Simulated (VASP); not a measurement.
Geometry relaxation, with input and output: SiH$_{2}$O$_{2}$ (part 1 of 4)

- system: SiH$_{2}$O$_{2}$ (5 atoms in the cell)
- method: Kohn-Sham DFT of a periodic cell, r2SCAN, VASP PAW PBE potentials, soft (VASP 6.6.1)

The run did not end well.

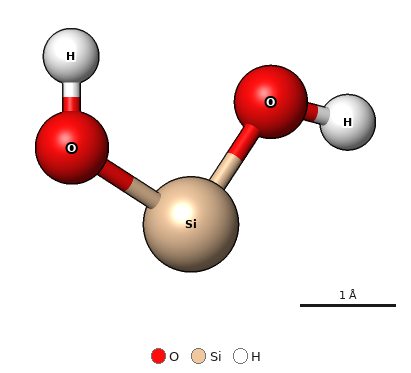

*The structure as given in the input (ball-and-stick view of the molecule without its box, seen at a tilt).*

## INCAR
```
PREC = Accurate
ENCUT = 400
EDIFF = 1E-6
ISMEAR = 0
SIGMA = 0.01
LREAL = False
LASPH = True
NELM = 60
ALGO = Normal
ISIF = 2
LWAVE = False
LCHARG = False
METAGGA = R2SCAN
LMIXTAU = True
IBRION = 2
NSW = 40
EDIFFG = -0.005
```

## KPOINTS
```
Automatic mesh
0
Gamma
  1 1 1
```

## POSCAR
```
SiH2O2
1.0
   13.0000000000      0.0000000000      0.0000000000
    0.0000000000     11.0000000000      0.0000000000
    0.0000000000      0.0000000000     11.0000000000
O Si H
2 1 2
Cartesian
    4.8408500400      5.4866000200      5.3932000100
    7.3200500100      5.7796999700      5.7367999700
    6.0720500100      4.8008999500      6.2359000000
    5.0521499600      6.2411000300      4.8321000200
    8.1851499600      5.5791000100      6.1016000100
```

Launched with:
```bash
cat potpaw_PBE.64/O_s/POTCAR potpaw_PBE.64/Si/POTCAR potpaw_PBE.64/H_s/POTCAR > POTCAR
mpirun -np 1 vasp_gam > vasp.out
```

## OSZICAR
```
N       E                     dE             d eps       ncg     rms          rms(c)
DAV:   1     0.767126952243E+02    0.76713E+02   -0.55669E+03    42   0.670E+02
DAV:   2    -0.301841294210E+02   -0.10690E+03   -0.10642E+03    52   0.174E+02
DAV:   3    -0.395298320672E+02   -0.93457E+01   -0.93290E+01    26   0.527E+01
DAV:   4    -0.397061865183E+02   -0.17635E+00   -0.17610E+00    36   0.815E+00
DAV:   5    -0.397073505615E+02   -0.11640E-02   -0.11640E-02    31   0.802E-01    0.300E+01
DAV:   6    -0.344379482563E+02    0.52694E+01   -0.11019E+01    31   0.312E+01    0.298E+01
DAV:   7    -0.331643923325E+02    0.12736E+01   -0.81612E-01    36   0.987E+00    0.262E+01
DAV:   8    -0.357331904327E+02   -0.25688E+01   -0.33405E+00    31   0.227E+01    0.156E+01
DAV:   9    -0.315793383685E+02    0.41539E+01   -0.26813E+00    31   0.215E+01    0.179E+00
DAV:  10    -0.321992826207E+02   -0.61994E+00   -0.39431E-01    31   0.532E+00    0.946E-01
DAV:  11    -0.323757441380E+02   -0.17646E+00   -0.84144E-02    26   0.267E+00    0.121E+00
DAV:  12    -0.326837911293E+02   -0.30805E+00   -0.88306E-02    26   0.327E+00    0.145E+00
DAV:  13    -0.326089098902E+02    0.74881E-01   -0.54485E-03    31   0.901E-01    0.931E-01
DAV:  14    -0.322819541785E+02    0.32696E+00   -0.13096E-01    26   0.322E+00    0.369E-01
DAV:  15    -0.322987115666E+02   -0.16757E-01   -0.18430E-02    26   0.134E+00    0.535E-01
DAV:  16    -0.322961157027E+02    0.25959E-02   -0.56003E-03    26   0.877E-01    0.446E-01
DAV:  17    -0.322809215290E+02    0.15194E-01   -0.23184E-02    26   0.147E+00    0.114E-01
DAV:  18    -0.322778961844E+02    0.30253E-02   -0.19936E-02    26   0.135E+00    0.119E-01
DAV:  19    -0.322773457825E+02    0.55040E-03   -0.64655E-03    26   0.692E-01    0.944E-02
DAV:  20    -0.322813572015E+02   -0.40114E-02   -0.37851E-03    26   0.631E-01    0.775E-02
DAV:  21    -0.322843332077E+02   -0.29760E-02   -0.68882E-03    26   0.899E-01    0.432E-02
DAV:  22    -0.322892485618E+02   -0.49154E-02   -0.59094E-03    26   0.823E-01    0.784E-02
DAV:  23    -0.322911167164E+02   -0.18682E-02   -0.43986E-04    36   0.220E-01    0.659E-02
DAV:  24    -0.322922630158E+02   -0.11463E-02   -0.28433E-03    26   0.533E-01    0.159E-02
DAV:  25    -0.322907473820E+02    0.15156E-02   -0.34600E-03    26   0.588E-01    0.322E-02
DAV:  26    -0.322917990153E+02   -0.10516E-02   -0.31751E-04    31   0.209E-01    0.317E-02
DAV:  27    -0.322920560294E+02   -0.25701E-03   -0.14124E-03    26   0.431E-01    0.294E-02
DAV:  28    -0.322910594720E+02    0.99656E-03   -0.37625E-04    26   0.226E-01    0.228E-02
DAV:  29    -0.322912927698E+02   -0.23330E-03   -0.98668E-04    26   0.358E-01    0.146E-02
DAV:  30    -0.322916852164E+02   -0.39245E-03   -0.20307E-04    26   0.172E-01    0.112E-02
DAV:  31    -0.322914209999E+02    0.26422E-03   -0.18042E-04    26   0.166E-01    0.656E-03
DAV:  32    -0.322915878480E+02   -0.16685E-03   -0.12649E-04    26   0.121E-01    0.431E-03
DAV:  33    -0.322916490053E+02   -0.61157E-04   -0.26497E-05    26   0.653E-02    0.289E-03
DAV:  34    -0.322917436524E+02   -0.94647E-04   -0.63903E-05    26   0.972E-02    0.362E-03
DAV:  35    -0.322916409739E+02    0.10268E-03   -0.50800E-05    26   0.932E-02    0.251E-03
DAV:  36    -0.322916255775E+02    0.15396E-04   -0.99833E-06    26   0.444E-02    0.206E-03
DAV:  37    -0.322916586763E+02   -0.33099E-04   -0.18760E-05    26   0.570E-02    0.245E-03
DAV:  38    -0.322916591747E+02   -0.49843E-06   -0.31960E-06    26   0.241E-02
   1 F= -.32291659E+02 E0= -.32291659E+02  d E =-.322917E+02
       N       E                     dE             d eps       ncg     rms          rms(c)
DAV:   1    -0.318348367184E+02    0.45682E+00   -0.29510E+01    36   0.560E+01    0.754E+00
DAV:   2    -0.318655588283E+02   -0.30722E-01   -0.17057E+00    31   0.132E+01    0.433E+00
DAV:   3    -0.318806737730E+02   -0.15115E-01   -0.47356E-02    26   0.253E+00    0.294E+00
DAV:   4    -0.318320005544E+02    0.48673E-01   -0.70190E-02    26   0.251E+00    0.678E-01
DAV:   5    -0.318747362155E+02   -0.42736E-01   -0.63973E-02    26   0.248E+00    0.504E-01
DAV:   6    -0.318696390296E+02    0.50972E-02   -0.34598E-02    26   0.174E+00    0.215E-01
DAV:   7    -0.318715938471E+02   -0.19548E-02   -0.76995E-03    26   0.891E-01    0.153E-01
DAV:   8    -0.318732089097E+02   -0.16151E-02   -0.45662E-03    26   0.682E-01    0.438E-02
DAV:   9    -0.318748481376E+02   -0.16392E-02   -0.11488E-03    26   0.379E-01    0.624E-02
DAV:  10    -0.318752347828E+02   -0.38665E-03   -0.25340E-04    26   0.197E-01    0.467E-02
DAV:  11    -0.318753014100E+02   -0.66627E-04   -0.59818E-05    26   0.925E-02    0.272E-02
DAV:  12    -0.318753738018E+02   -0.72392E-04   -0.37317E-04    26   0.243E-01    0.106E-02
DAV:  13    -0.318755590886E+02   -0.18529E-03   -0.10818E-04    26   0.138E-01    0.997E-03
DAV:  14    -0.318755221475E+02    0.36941E-04   -0.78119E-05    26   0.115E-01    0.383E-03
DAV:  15    -0.318755638394E+02   -0.41692E-04   -0.63451E-05    26   0.110E-01    0.408E-03
DAV:  16    -0.318755633416E+02    0.49780E-06   -0.41926E-05    26   0.829E-02    0.400E-03
DAV:  17    -0.318755717370E+02   -0.83954E-05   -0.20899E-05    26   0.590E-02    0.144E-03
DAV:  18    -0.318755662681E+02    0.54689E-05   -0.15393E-05    26   0.592E-02    0.705E-04
DAV:  19    -0.318755680525E+02   -0.17844E-05   -0.85158E-06    26   0.401E-02    0.912E-04
DAV:  20    -0.318755699943E+02   -0.19418E-05   -0.37039E-06    26   0.275E-02    0.533E-04
DAV:  21    -0.318755720937E+02   -0.20994E-05   -0.19059E-06    23   0.208E-02    0.440E-04
DAV:  22    -0.318755727500E+02   -0.65634E-06   -0.12724E-06    18   0.155E-02
   2 F= -.31875573E+02 E0= -.31875573E+02  d E =0.416086E+00
       N       E                     dE             d eps       ncg     rms          rms(c)
DAV:   1    -0.322401602822E+02   -0.36459E+00   -0.19585E+01    36   0.465E+01    0.804E+00
DAV:   2    -0.324203996946E+02   -0.18024E+00   -0.12689E+00    31   0.108E+01    0.365E+00
DAV:   3    -0.323243442685E+02    0.96055E-01   -0.50057E-02    26   0.229E+00    0.270E+00
DAV:   4    -0.324300255832E+02   -0.10568E+00   -0.54733E-02    26   0.226E+00    0.573E-01
DAV:   5    -0.323138782941E+02    0.11615E+00   -0.52792E-02    26   0.207E+00    0.152E-01
DAV:   6    -0.323128259870E+02    0.10523E-02   -0.16738E-02    26   0.128E+00    0.200E-01
DAV:   7    -0.323125768606E+02    0.24913E-03   -0.12801E-04    36   0.105E-01    0.200E-01
DAV:   8    -0.323120187087E+02    0.55815E-03   -0.43151E-04    26   0.246E-01    0.163E-01
DAV:   9    -0.323134695887E+02   -0.14509E-02   -0.13572E-03    26   0.411E-01    0.115E-01
DAV:  10    -0.323158266134E+02   -0.23570E-02   -0.38663E-03    26   0.665E-01    0.115E-01
DAV:  11    -0.323168563843E+02   -0.10298E-02   -0.34330E-04    26   0.208E-01    0.922E-02
DAV:  12    -0.323170059960E+02   -0.14961E-03   -0.12323E-04    26   0.122E-01    0.802E-02
DAV:  13    -0.323166911995E+02    0.31480E-03   -0.41912E-04    26   0.246E-01    0.569E-02
DAV:  14    -0.323172795161E+02   -0.58832E-03   -0.38482E-04    26   0.219E-01    0.335E-02
DAV:  15    -0.323172952934E+02   -0.15777E-04   -0.29270E-05    26   0.723E-02    0.329E-02
DAV:  16    -0.323173024056E+02   -0.71122E-05   -0.92408E-05    26   0.107E-01    0.113E-02
DAV:  17    -0.323173485187E+02   -0.46113E-04   -0.65198E-05    26   0.985E-02    0.142E-02
DAV:  18    -0.323173938253E+02   -0.45307E-04   -0.30772E-05    26   0.773E-02    0.956E-03
DAV:  19    -0.323174184231E+02   -0.24598E-04   -0.13712E-05    26   0.500E-02    0.288E-03
DAV:  20    -0.323174116842E+02    0.67389E-05   -0.16172E-05    26   0.514E-02    0.332E-03
DAV:  21    -0.323174333277E+02   -0.21644E-04   -0.20715E-05    26   0.646E-02    0.252E-03
DAV:  22    -0.323174348871E+02   -0.15593E-05   -0.55699E-06    36   0.320E-02    0.243E-03
DAV:  23    -0.323174381954E+02   -0.33083E-05   -0.25835E-06    26   0.221E-02    0.143E-03
DAV:  24    -0.323174404445E+02   -0.22491E-05   -0.22447E-06    26   0.217E-02    0.166E-03
DAV:  25    -0.323174405498E+02   -0.10523E-06   -0.14274E-06    18   0.182E-02
   3 F= -.32317441E+02 E0= -.32317441E+02  d E =-.257814E-01
       N       E                     dE             d eps       ncg     rms          rms(c)
DAV:   1    -0.323174585259E+02   -0.18081E-04   -0.61260E-04    26   0.261E-01    0.377E-02
DAV:   2    -0.323173343942E+02    0.12413E-03   -0.11965E-04    26   0.127E-01    0.201E-02
DAV:   3    -0.323173999244E+02   -0.65530E-04   -0.20580E-05    26   0.570E-02    0.149E-02
DAV:   4    -0.323174483772E+02   -0.48453E-04   -0.50351E-05    26   0.854E-02    0.504E-03
DAV:   5    -0.323174474146E+02    0.96257E-06   -0.12380E-05    26   0.440E-02    0.297E-03
DAV:   6    -0.323174575831E+02   -0.10169E-04   -0.55272E-06    26   0.296E-02    0.856E-04
DAV:   7    -0.323174595931E+02   -0.20100E-05   -0.18208E-06    18   0.193E-02    0.646E-04
DAV:   8    -0.323174601064E+02   -0.51328E-06   -0.56449E-07    28   0.101E-02
   4 F= -.32317460E+02 E0= -.32317460E+02  d E =-.258009E-01
       N       E                     dE             d eps       ncg     rms          rms(c)
DAV:   1    -0.323182312703E+02   -0.77168E-03   -0.27429E-01    26   0.509E+00    0.786E-01
DAV:   2    -0.323167121432E+02    0.15191E-02   -0.17172E-02    26   0.122E+00    0.293E-01
DAV:   3    -0.323154037608E+02    0.13084E-02   -0.31978E-03    31   0.565E-01    0.239E-01
DAV:   4    -0.323143360796E+02    0.10677E-02   -0.64544E-03    26   0.780E-01    0.950E-02
DAV:   5    -0.323164773156E+02   -0.21412E-02   -0.65198E-03    26   0.754E-01    0.451E-02
DAV:   6    -0.323187039495E+02   -0.22266E-02   -0.13219E-03    26   0.356E-01    0.294E-02
DAV:   7    -0.323186798595E+02    0.24090E-04   -0.34234E-04    26   0.199E-01    0.142E-02
DAV:   8    -0.323192331711E+02   -0.55331E-03   -0.35541E-04    26   0.197E-01    0.556E-03
DAV:   9    -0.323190929932E+02    0.14018E-03   -0.11879E-04    26   0.113E-01    0.231E-03
DAV:  10    -0.323191475086E+02   -0.54515E-04   -0.22025E-05    26   0.576E-02    0.159E-03
DAV:  11    -0.323192612558E+02   -0.11375E-03   -0.36224E-05    26   0.760E-02    0.166E-03
DAV:  12    -0.323192459028E+02    0.15353E-04   -0.29653E-05    26   0.674E-02    0.132E-03
DAV:  13    -0.323192673706E+02   -0.21468E-04   -0.23327E-05    26   0.692E-02    0.955E-04
DAV:  14    -0.323192821029E+02   -0.14732E-04   -0.16871E-05    26   0.544E-02    0.442E-04
DAV:  15    -0.323192806664E+02    0.14366E-05   -0.10480E-05    26   0.436E-02    0.481E-04
DAV:  16    -0.323192915882E+02   -0.10922E-04   -0.10683E-05    26   0.433E-02    0.298E-04
DAV:  17    -0.323192853027E+02    0.62855E-05   -0.46409E-06    26   0.290E-02    0.141E-04
DAV:  18    -0.323192895604E+02   -0.42578E-05   -0.37841E-06    26   0.280E-02    0.200E-04
DAV:  19    -0.323192883272E+02    0.12332E-05   -0.16422E-06    26   0.174E-02    0.948E-05
DAV:  20    -0.323192888367E+02   -0.50953E-06   -0.59699E-07    23   0.114E-02
   5 F= -.32319289E+02 E0= -.32319289E+02  d E =-.182873E-02
       N       E                     dE             d eps       ncg     rms          rms(c)
DAV:   1    -0.323196436358E+02   -0.35531E-03   -0.26861E-02    26   0.159E+00    0.248E-01
DAV:   2    -0.323195687838E+02    0.74852E-04   -0.23660E-03    31   0.478E-01    0.934E-02
DAV:   3    -0.323202041737E+02   -0.63539E-03   -0.75625E-04    36   0.309E-01    0.732E-02
DAV:   4    -0.323194528258E+02    0.75135E-03   -0.12157E-03    26   0.343E-01    0.270E-02
DAV:   5    -0.323190356327E+02    0.41719E-03   -0.10629E-03    31   0.333E-01    0.176E-02
DAV:   6    -0.323197851127E+02   -0.74948E-03   -0.35545E-04    26   0.202E-01    0.983E-03
DAV:   7    -0.323198306627E+02   -0.45550E-04   -0.98026E-05    26   0.110E-01    0.570E-03
DAV:   8    -0.323197600965E+02    0.70566E-04   -0.55650E-05    26   0.930E-02    0.195E-03
DAV:   9    -0.323197843118E+02   -0.24215E-04   -0.20738E-05    26   0.558E-02    0.754E-04
DAV:  10    -0.323197737129E+02    0.10599E-04   -0.62003E-06    26   0.328E-02    0.473E-04
DAV:  11    -0.323197563455E+02    0.17367E-04   -0.12155E-05    26   0.492E-02    0.397E-04
DAV:  12    -0.323197583495E+02   -0.20040E-05   -0.42109E-06    26   0.281E-02    0.474E-04
DAV:  13    -0.323197555092E+02    0.28403E-05   -0.25293E-06    26   0.229E-02    0.362E-04
DAV:  14    -0.323197585745E+02   -0.30653E-05   -0.22053E-06    26   0.213E-02    0.265E-04
DAV:  15    -0.323197582682E+02    0.30629E-06   -0.12848E-06    18   0.169E-02
   6 F= -.32319758E+02 E0= -.32319758E+02  d E =-.229816E-02
       N       E                     dE             d eps       ncg     rms          rms(c)
DAV:   1    -0.323205882485E+02   -0.82967E-03   -0.13230E-01    26   0.385E+00    0.320E-01
DAV:   2    -0.323203554163E+02    0.23283E-03   -0.73260E-03    31   0.852E-01    0.217E-01
DAV:   3    -0.323219700830E+02   -0.16147E-02   -0.16571E-03    26   0.473E-01    0.171E-01
DAV:   4    -0.323183440823E+02    0.36260E-02   -0.22411E-03    26   0.453E-01    0.438E-02
DAV:   5    -0.323213661170E+02   -0.30220E-02   -0.15683E-03    26   0.394E-01    0.117E-02
DAV:   6    -0.323214116609E+02   -0.45544E-04   -0.15561E-04    31   0.141E-01    0.111E-02
DAV:   7    -0.323215089320E+02   -0.97271E-04   -0.53504E-05    26   0.894E-02    0.668E-03
DAV:   8    -0.323215048452E+02    0.40868E-05   -0.52229E-05    26   0.819E-02    0.219E-03
DAV:   9    -0.323215259773E+02   -0.21132E-04   -0.31832E-05    26   0.704E-02    0.129E-03
DAV:  10    -0.323215216680E+02    0.43094E-05   -0.72035E-06    26   0.348E-02    0.131E-03
DAV:  11    -0.323215241818E+02   -0.25138E-05   -0.83811E-06    26   0.396E-02    0.715E-04
DAV:  12    -0.323215322330E+02   -0.80512E-05   -0.15139E-05    26   0.495E-02    0.144E-03
DAV:  13    -0.323215309754E+02    0.12575E-05   -0.17232E-06    18   0.197E-02    0.119E-03
DAV:  14    -0.323215321296E+02   -0.11542E-05   -0.14144E-06    18   0.163E-02    0.695E-04
DAV:  15    -0.323215328576E+02   -0.72799E-06   -0.19289E-06    26   0.199E-02
   7 F= -.32321533E+02 E0= -.32321533E+02  d E =-.177459E-02
       N       E                     dE             d eps       ncg     rms          rms(c)
DAV:   1    -0.323213065598E+02    0.22557E-03   -0.92620E-02    26   0.322E+00    0.266E-01
DAV:   2    -0.323210262074E+02    0.28035E-03   -0.53682E-03    31   0.733E-01    0.181E-01
DAV:   3    -0.323223669843E+02   -0.13408E-02   -0.12865E-03    26   0.414E-01    0.143E-01
DAV:   4    -0.323195289481E+02    0.28380E-02   -0.17729E-03    26   0.408E-01    0.383E-02
DAV:   5    -0.323217615728E+02   -0.22326E-02   -0.97146E-04    26   0.322E-01    0.122E-02
DAV:   6    -0.323218821177E+02   -0.12054E-03   -0.12088E-04    31   0.124E-01    0.892E-03
DAV:   7    -0.323219748907E+02   -0.92773E-04   -0.52450E-05    26   0.884E-02    0.447E-03
DAV:   8    -0.323219619677E+02    0.12923E-04   -0.52111E-05    26   0.824E-02    0.218E-03
DAV:   9    -0.323219782232E+02   -0.16255E-04   -0.21069E-05    26   0.604E-02    0.101E-03
DAV:  10    -0.323219775983E+02    0.62492E-06   -0.76523E-06    26   0.387E-02
   8 F= -.32321978E+02 E0= -.32321978E+02  d E =-.221933E-02
       N       E                     dE             d eps       ncg     rms          rms(c)
DAV:   1    -0.323224851480E+02   -0.50692E-03   -0.13049E-02    26   0.119E+00    0.835E-02
DAV:   2    -0.323225821162E+02   -0.96968E-04   -0.12345E-03    31   0.362E-01    0.687E-02
DAV:   3    -0.323229371261E+02   -0.35501E-03   -0.22943E-04    26   0.174E-01    0.525E-02
DAV:   4    -0.323223466533E+02    0.59047E-03   -0.41870E-04    26   0.201E-01    0.219E-02
DAV:   5    -0.323224509457E+02   -0.10429E-03   -0.31532E-04    31   0.187E-01    0.790E-03
DAV:   6    -0.323225170344E+02   -0.66089E-04   -0.12777E-04    26   0.123E-01    0.386E-03
DAV:   7    -0.323225516639E+02   -0.34630E-04   -0.17158E-05    26   0.507E-02    0.275E-03
DAV:   8    -0.323225579802E+02   -0.63163E-05   -0.66866E-06    26   0.312E-02    0.738E-04
DAV:   9    -0.323225603684E+02   -0.23883E-05   -0.64949E-06    26   0.329E-02    0.767E-04
DAV:  10    -0.323225604590E+02   -0.90587E-07   -0.10392E-06    18   0.149E-02
   9 F= -.32322560E+02 E0= -.32322560E+02  d E =-.582861E-03
       N       E                     dE             d eps       ncg     rms          rms(c)
DAV:   1    -0.323231004024E+02   -0.54003E-03   -0.11752E-01    26   0.357E+00    0.252E-01
DAV:   2    -0.323242176320E+02   -0.11172E-02   -0.70690E-03    31   0.830E-01    0.209E-01
DAV:   3    -0.323247997667E+02   -0.58213E-03   -0.13573E-03    26   0.443E-01    0.160E-01
DAV:   4    -0.323226156118E+02    0.21842E-02   -0.13543E-03    26   0.362E-01    0.610E-02
DAV:   5    -0.323229058572E+02   -0.29025E-03   -0.23140E-03    26   0.479E-01    0.215E-02
DAV:   6    -0.323236398930E+02   -0.73404E-03   -0.11353E-03    26   0.344E-01    0.108E-02
DAV:   7    -0.323237839722E+02   -0.14408E-03   -0.66853E-05    36   0.999E-02    0.825E-03
DAV:   8    -0.323238086840E+02   -0.24712E-04   -0.30166E-05    26   0.636E-02    0.260E-03
DAV:   9    -0.323238272083E+02   -0.18524E-04   -0.25794E-05    26   0.627E-02    0.270E-03
DAV:  10    -0.323238240483E+02    0.31600E-05   -0.49647E-06    26   0.317E-02    0.195E-03
DAV:  11    -0.323238191721E+02    0.48761E-05   -0.79625E-06    26   0.394E-02    0.515E-04
DAV:  12    -0.323238319023E+02   -0.12730E-04   -0.82805E-06    26   0.371E-02    0.164E-03
DAV:  13    -0.323238321491E+02   -0.24680E-06   -0.36097E-06    26   0.267E-02
  10 F= -.32323832E+02 E0= -.32323832E+02  d E =-.185455E-02
```

The r2SCAN relaxation behind this (5 atoms in its input) was stopped at its time limit after 56 min of wall time on one MPI rank of Intel Xeon Platinum 8259CL (Skylake/Cascade Lake). The host was shared with other jobs.
